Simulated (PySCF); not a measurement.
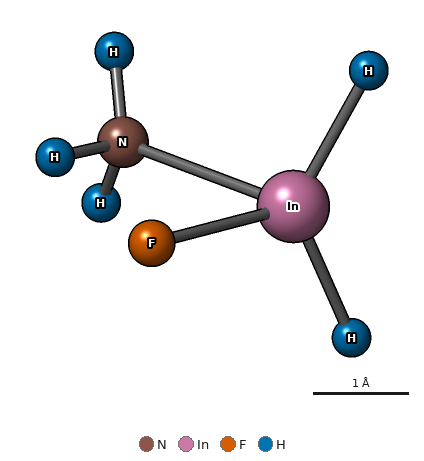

Figure 1. The input geometry (ball-and-stick view, seen at a tilt). Sticks mark near contacts. Bond lengths as drawn: F–In 1.98 Å, H–In 1.68 Å, H–N 1.01 to 1.05 Å and In–N 2.39 Å.

## Geometry relaxation of InNH₅F

The run: geometry relaxation of InNH₅F, SMILES [NH3+][InH2-][F]. Method and program: PBE0-D3(BJ)/def2-SVP geometry optimisation, gas phase (PySCF 2.14.0).

Input file
```
{"job": {"xc": "PBE0", "basis": "def2-SVP", "d3": "d3bj", "grid": 1, "maxiter": 30, "shake": 0.01, "kind": "geom"}, "charge": 0, "multiplicity": 1}
N      1.152960     0.020150     0.056370
In    -1.204900    -0.334950    -0.075830
F     -1.229780     1.639600    -0.010320
H      1.690290    -0.313600     0.840940
H      1.668110    -0.118940    -0.806520
H      1.030000     1.058260     0.170020
H     -1.595930    -1.039200     1.394480
H     -1.455600    -0.930470    -1.621600
```

The first line tells a small driver script what to run in PySCF; the rest is the geometry in Å.

Hardware: 1 CPU thread, shared host.

Command:
```bash
OMP_NUM_THREADS=1 python <driver script> task.json out
```

Output
```
step   0  E = -347.47622955  max force = 0.029226
step   1  E = -347.47872549  max force = 0.014117
step   2  E = -347.47951396  max force = 0.002342
step   3  E = -347.47957635  max force = 0.000496
step   4  E = -347.47959916  max force = 0.000404
step   5  E = -347.47962520  max force = 0.000353
step   6  E = -347.47963253  max force = 0.000410
optimisation converged
```

Trajectory as extended XYZ (Å, eV, eV/Å), 7 frames, from step=0 to step=6
```
8
Properties=species:S:1:pos:R:3:forces:R:3 step=0 energy=-9455.30982
N     1.1530    0.0202    0.0564   -0.7525   1.5028  -0.1558
In   -1.2049   -0.3350   -0.0758    0.1557  -0.2461   0.0391
F    -1.2298    1.6396   -0.0103    0.1492   0.5421   0.0394
H     1.6903   -0.3136    0.8409    0.2936  -0.2466   0.3184
H     1.6681   -0.1189   -0.8065    0.1812  -0.1349  -0.0952
H     1.0300    1.0583    0.1700    0.0775  -1.0252  -0.1090
H    -1.5959   -1.0392    1.3945   -0.0909  -0.2175   0.6657
H    -1.4556   -0.9305   -1.6216   -0.0137  -0.1746  -0.7025
8
Properties=species:S:1:pos:R:3:forces:R:3 step=1 energy=-9455.37773
N     1.1159    0.1025    0.0386    0.0341  -0.1276   0.1345
In   -1.1779   -0.4524   -0.0752    0.0187   0.4302  -0.0031
F    -1.1562    1.6072    0.0217    0.0361  -0.7259  -0.0132
H     1.6836   -0.1843    0.8384   -0.1062   0.0623  -0.1067
H     1.6837    0.0259   -0.8037   -0.0276  -0.0081  -0.0092
H     0.8291    1.0815    0.1546   -0.0094   0.1145  -0.0142
H    -1.5362   -1.1600    1.4755    0.0434   0.1265  -0.1753
H    -1.3869   -1.0390   -1.7022    0.0110   0.1281   0.1872
8
Properties=species:S:1:pos:R:3:forces:R:3 step=2 energy=-9455.39919
N     1.1080    0.1045    0.0389    0.0602  -0.0021   0.0063
In   -1.1680   -0.4580   -0.0794   -0.0040  -0.0981   0.0079
F    -1.1288    1.5538    0.0371   -0.0534   0.1204  -0.0065
H     1.6716   -0.1742    0.8399    0.0002   0.0121   0.0040
H     1.6758    0.0235   -0.8028    0.0046  -0.0218  -0.0002
H     0.8194    1.0869    0.1463   -0.0018  -0.0226  -0.0077
H    -1.5353   -1.1358    1.4599    0.0005  -0.0152   0.0315
H    -1.3874   -1.0193   -1.6920   -0.0064   0.0273  -0.0352
8
Properties=species:S:1:pos:R:3:forces:R:3 step=3 energy=-9455.40089
N     1.1146    0.1025    0.0397   -0.0095   0.0095  -0.0087
In   -1.1689   -0.4577   -0.0791   -0.0131  -0.0052   0.0207
F    -1.1521    1.5594    0.0366   -0.0020  -0.0132  -0.0083
H     1.6772   -0.1739    0.8420   -0.0056   0.0138   0.0121
H     1.6826    0.0167   -0.8014   -0.0026  -0.0128   0.0010
H     0.8269    1.0852    0.1435    0.0140  -0.0107  -0.0060
H    -1.5342   -1.1384    1.4616    0.0133  -0.0068   0.0069
H    -1.3910   -1.0125   -1.6950    0.0055   0.0255  -0.0176
8
Properties=species:S:1:pos:R:3:forces:R:3 step=4 energy=-9455.40151
N     1.1143    0.1019    0.0406   -0.0137   0.0027  -0.0093
In   -1.1704   -0.4568   -0.0774   -0.0075  -0.0082   0.0129
F    -1.1583    1.5602    0.0345    0.0027  -0.0208   0.0017
H     1.6757   -0.1712    0.8450   -0.0049   0.0100   0.0090
H     1.6822    0.0100   -0.8000   -0.0001  -0.0105   0.0031
H     0.8296    1.0854    0.1394    0.0103   0.0042  -0.0070
H    -1.5266   -1.1454    1.4631    0.0097   0.0026  -0.0059
H    -1.3913   -1.0027   -1.6974    0.0035   0.0200  -0.0045
8
Properties=species:S:1:pos:R:3:forces:R:3 step=5 energy=-9455.40222
N     1.1134    0.1013    0.0415   -0.0166   0.0042  -0.0182
In   -1.1720   -0.4580   -0.0753    0.0010  -0.0108   0.0003
F    -1.1707    1.5571    0.0394    0.0087  -0.0019   0.0120
H     1.6709   -0.1622    0.8518   -0.0034   0.0033   0.0051
H     1.6827   -0.0056   -0.7962    0.0089  -0.0085   0.0044
H     0.8350    1.0874    0.1265    0.0002   0.0108  -0.0019
H    -1.5124   -1.1573    1.4634    0.0000  -0.0003  -0.0092
H    -1.3917   -0.9813   -1.7033    0.0012   0.0032   0.0075
8
Properties=species:S:1:pos:R:3:forces:R:3 step=6 energy=-9455.40242
N     1.1121    0.1018    0.0407   -0.0043   0.0041  -0.0211
In   -1.1720   -0.4596   -0.0747    0.0053   0.0002   0.0019
F    -1.1726    1.5552    0.0469    0.0051   0.0021   0.0118
H     1.6669   -0.1563    0.8546   -0.0038   0.0014   0.0029
H     1.6836   -0.0126   -0.7946    0.0091  -0.0059   0.0065
H     0.8357    1.0891    0.1185   -0.0055   0.0058   0.0002
H    -1.5072   -1.1642    1.4622   -0.0041  -0.0043  -0.0074
H    -1.3912   -0.9720   -1.7058   -0.0018  -0.0034   0.0051
```

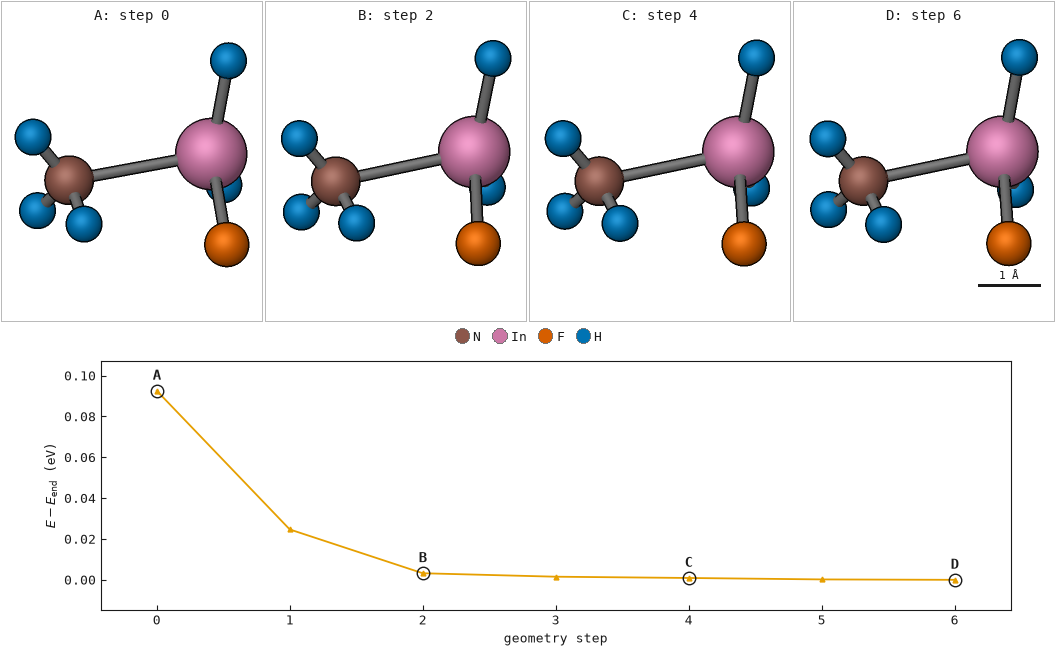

Figure 2. Frames of the relaxation (ball-and-stick view, seen at a tilt) above the curves, on which the letters mark them (steps are counted from 0).

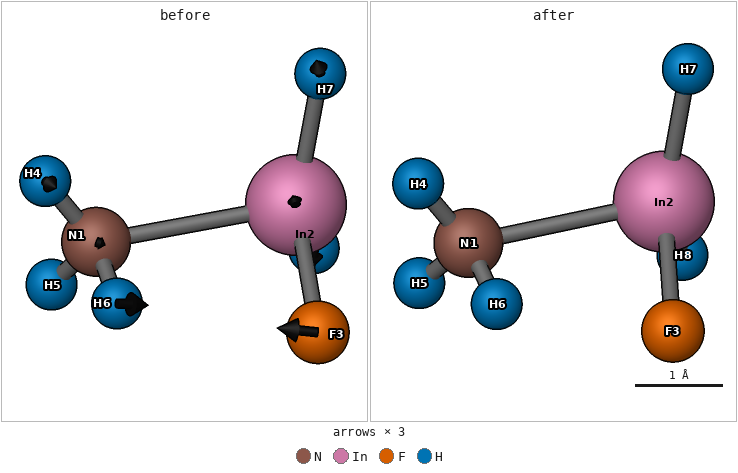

Figure 3. Before (left) and after (right) the relaxation, at one scale (ball-and-stick view, seen at a tilt). The black arrows give the displacements, magnified 3 times. The largest move after the best rigid fit is that of F3, 0.16 Å. Largest moves by element: F 0.16 Å, H 0.14 Å, In 0.05 Å, N 0.04 Å. Distances before and after: In2–H7 1.677 → 1.724 Å, In2–F3 1.976 → 2.018 Å, N1–In2 2.388 → 2.355 Å, N1–H6 1.052 → 1.028 Å. Among the angles that change: N1–In2–F3 82.1° → 76.1°, H7–In2–H8 128.7° → 134.2°, In2–N1–H6 92.1° → 88.4°. Over 6 geometry steps the energy falls by 0.093 eV. The largest force component goes from 1.5 to 0.021 eV/Å. (Atoms are counted from 1 in the order of the input.)

Results in brief

- outcome: converged
- total energy: −347.479633 hartree
- dipole moment: 4.64 D
- point group: C1
- wall time: 16 s
- peak memory: 0.34 GiB

Hardware used: one thread of Intel Xeon Platinum 8488C. The machine was shared with other jobs.
